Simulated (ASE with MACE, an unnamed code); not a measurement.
# Boundary energy of Σ5 (310)[001] symmetric tilt boundary in Si (44 atoms)

What is the boundary energy of this cell, counted against the bulk crystal, and how far does it hang on functional and mesh?

Calculated with the unnamed code: Kohn-Sham DFT, PBE, PAW (set soft_2), plane waves; cutoff 420 eV, fermi-dirac smearing of 0.025 eV. Cutoffs: 420 eV for PBE and PBEsol; 500 eV for r2SCAN.

**The cells**

The cell holds 44 atoms: 44 Si. Its edges and angles: a = 5.469 Å, b = 8.647 Å, c = 19.220 Å, α = 90.0°, β = 90.0°, γ = 90.0°. It derives from Si. The starting structure: Two grains of Si, one the mirror image of the other in the boundary plane, two boundaries a cell; of 6 trial joints (lateral shifts, openings, close atoms taken out) the lowest after a short relaxation with the MACE-MP-0b2 potential was kept (shift [0.0, 0.5] of the surface cell, opening 0.83 Å, one of each pair under 1.66 Å removed), then its atoms and the cell's length along the normal were relaxed with that potential. Lattice constants are starting values near those of PBE.

The bulk reference is Si8 in a cell of 8 atoms, 20.447 Å³ an atom.

The input of the single point on the relaxed cell:

```yaml
crystal:
  lattice:
    - [5.469, 0.0, 0.0]
    - [0.0, 8.64725, 0.0]
    - [0.0, 0.0, 19.2195]
  atoms:
    - { symbol: Si, position: [0.87493, 0.55329, 0.97995] }
    - { symbol: Si, position: [0.87507, 0.05329, 0.97995] }
    - { symbol: Si, position: [0.5244, 0.90969, 0.02532] }
    - { symbol: Si, position: [0.2256, 0.40969, 0.02532] }
    [... 38 atom lines left out ...]
    - { symbol: Si, position: [0.0243, 0.09034, 0.52533] }
    - { symbol: Si, position: [0.7257, 0.59034, 0.52533] }
kpoints:
  mp_grid: { grid: [5, 3, 2] }
hamiltonian:
  xc: pbe
scf:
  occupations: { method: fermi_dirac, width: 0.025 }
output:
  forces: true
  stress: true
  populations: true
  dos:
    method: { smearing: { sigma: 0.08 } }
    de: 0.1
    projected:
      site_lists:
        Si: [Si]
        lower_grain: [... 24 sites ...]
        upper_grain: [... 20 sites ...]
  eigenvalues: true
  write_density: true
  write_potential: true
  volumetric_format: npy
```

| cell | formula | k-mesh | relaxation steps | gain on relaxing (eV) | free energy, PBE (eV) | Kohn-Sham gap (eV) | time of its runs on this page |
| --- | --- | --- | --- | --- | --- | --- | --- |
| Sigma5 (310)[001] symmetric tilt boundary in Si | Si44 | 5×3×2 (relaxed on 3×2×1) | 3 | 0.08 | -27973.014 | 0.73 | 2.8 min |
| bulk Si | Si8 | 10×10×10 | - | - | -5086.481 | - | 13 s |

The gap is that between the highest filled and lowest empty Kohn-Sham level; a dash marks none computed or no clear gap. Times come from shared hosts and are rough.

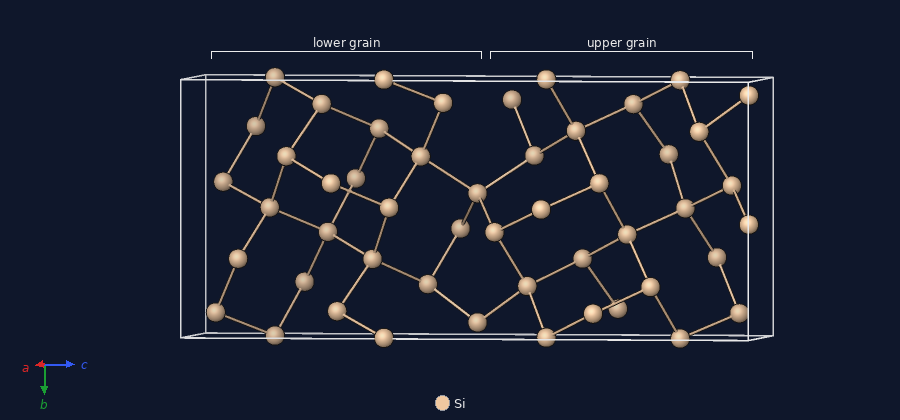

The relaxed cell. Some periodic images of atoms are drawn too.

**Boundary energy**

The excess is the cell's free energy less 5.5 times that of the bulk cell. It is divided by twice the area, as the cell holds two boundaries, so the value is their mean, and they need not be alike (47.29 Å²), with 1 eV/Å² = 16.022 J/m².

```
           level  k-mesh  excess (eV)  boundary energy (J/m²)  per area (meV/Å²)
             PBE   5×3×2        2.634                   0.446               27.8
PBE, denser mesh   7×5×2        2.635                   0.446               27.9
          r2SCAN   5×3×2        3.054                   0.517               32.3
          PBEsol   5×3×2        2.547                   0.431               26.9
```

Worked for the first row at PBE: (-27973.014) − 5.5 × (-5086.481) = 2.634 eV (from unrounded energies).

Then 2.634 / (2 × 47.29) × 16.022 = 0.446 J/m².

**Neighbours**

Bonds by pair of elements; cutoffs follow the first minimum of g(r), held within bounds set by covalent radii, and pairs that aren't listed don't count as bonded:

| pair A-B | cutoff (Å) | bonds | mean length (Å) | spread (Å) | shortest (Å) | B about A | A about B |
| --- | --- | --- | --- | --- | --- | --- | --- |
| Si-Si | 2.83 | 88 | 2.38 | 0.036 | 2.33 | 4 | 4 |

How many atoms have how many bonded neighbours:

```csv
element,mean,4
Si,4,44
```

**Findings**

At PBE the boundary energy is 0.45 J/m². At the same geometries the levels give 0.43 (PBEsol) to 0.52 J/m² (r2SCAN) and the denser mesh leaves it within 0.01 J/m². Relaxing the atoms lowered it by 0.013 J/m² from the start (on the 3×2×1 mesh of the relaxation), and the farthest atom moved 0.05 Å. By these cutoffs every atom has the count of neighbours that is commonest for its element.

Limits: The cell edges were held, so the lattice is the typed one for every functional, and the length along the normal is the one that the machine-learned potential gave. Cell and bulk are sampled on unlike meshes, and the error grows with the number of atoms subtracted. The joint was picked among a few trials by a machine-learned potential, and a lower one may exist. In some runs the program notes that positions were snapped to a detected symmetry.

Wall times in the study that this comes from, which may hold more runs than are used here (unnamed code, Si), all on 4 threads of Arm Neoverse V2, shared host:

| run | level | atoms | k-mesh | cutoff | runs | wall time |
| --- | --- | --- | --- | --- | --- | --- |
| SCF | PBE | 44 | 3×2×1 | 420 eV | 1 | 8 s |
| relaxation of atoms | PBE | 44 | 3×2×1 | 420 eV | 1 | 18 s |
| SCF and DOS | PBE | 44 | 5×3×2 | 420 eV | 1 | 48 s |
| SCF | PBE | 8 | 10×10×10 | 420 eV | 2 | 2.6 to 2.7 s each |
| SCF | PBE | 44 | 7×5×2 | 420 eV | 1 | 34 s |
| SCF | r2SCAN | 44 | 5×3×2 | 500 eV | 1 | 44 s |
| SCF | r2SCAN | 8 | 10×10×10 | 500 eV | 1 | 5 s |
| SCF | PBEsol | 44 | 5×3×2 | 420 eV | 1 | 18 s |
| SCF | PBEsol | 8 | 10×10×10 | 420 eV | 1 | 2.6 s |

[Logs are printed without paths, hosts, clocks, repeated set-up lines and the standing remarks that a program may print on its own settings, such as how far it seeks lower states.]

[Hosts, paths, dates, database ids (printed as entryN), source tags and the programs' standing remarks are cut or masked in the printed files.]
